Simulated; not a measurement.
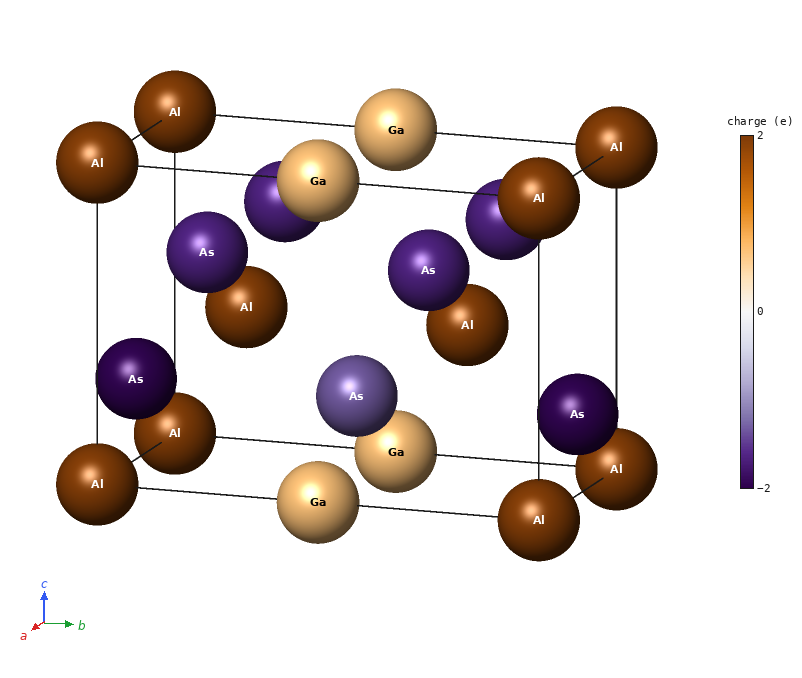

The crystal in a spheres-only representation, seen slightly off an axis. The simulation cell is outlined; an atom on or near a face, edge or corner is repeated at each equivalent position. The atoms of this Al$_{3}$GaAs$_{4}$ cell are coloured by their Bader charge.

Method used: DFT PBE, scalar-relativistic, plane waves, PAW. It ran with a kinetic-energy cutoff of 420 eV, k-mesh 8×4×6, Gaussian smearing of 0.02 eV, no spin polarisation.

### What do the colours say about charge transfer?

Most positive: Al; most negative: As. Charges: about Al +1.9 e; Ga +0.7 e; As -1.9 to -1.3 e.

Starting structure: a structure type filled with these elements by a generator (whether the compound takes this form wasn't checked). Earlier steps of the study, as a rule a relaxation of our own, may have changed the cell and positions, so they can lie some per cent off the listed ones. It was run through an electronic-structure code as a DFT input.

Timing: the PBE single point behind this (8 atoms in its input) took 52 s on 4 threads of Intel Xeon 6975P-C (Granite Rapids), with a peak memory of 1.5 GiB. The host was shared, so the time is rough. The program was a development build.
